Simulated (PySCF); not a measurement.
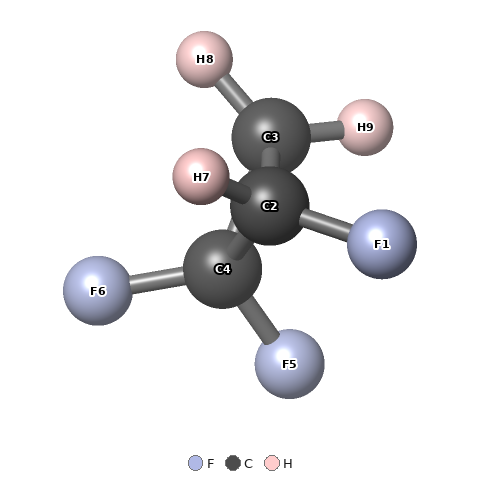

The molecule: C₃H₃F₃, SMILES F[C@H]1CC1(F)F.

Hartree-Fock orbital energies near the frontier, HF/def2-SVPD, PySCF 2.14.0, at a PBE0-D3(BJ)/def2-SVP geometry (no frequency check), isolated molecule; empty levels in grey, levels within 0.03 eV side by side.

Question: Where do the frontier orbitals lie?

Answer: HOMO at −12.40 eV, LUMO at 2.57 eV, 14.97 eV apart.

Question: How does −ε(HOMO) compare with the ΔSCF vertical ionisation energy at this level?

Answer: −ε(HOMO) is 12.40 eV, the ΔSCF value 10.97 eV; the orbital energy is 1.44 eV too deep.

Question: How far below the HOMO does the next level lie?

Answer: 0.69 eV.

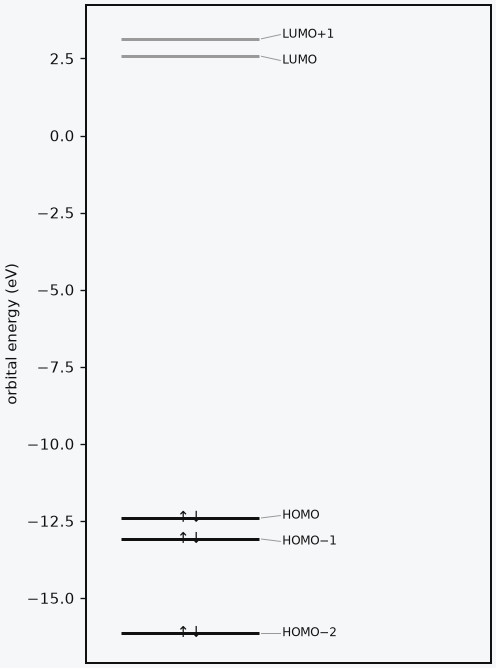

Note: empty levels above zero depend strongly on the basis.

Run time: the TDDFT HF/def2-SVPD run behind this (9 atoms in its input) took 11 s on one thread of Arm Neoverse V2, with a peak memory of 0.6 GiB. The host was shared, so the time is rough.
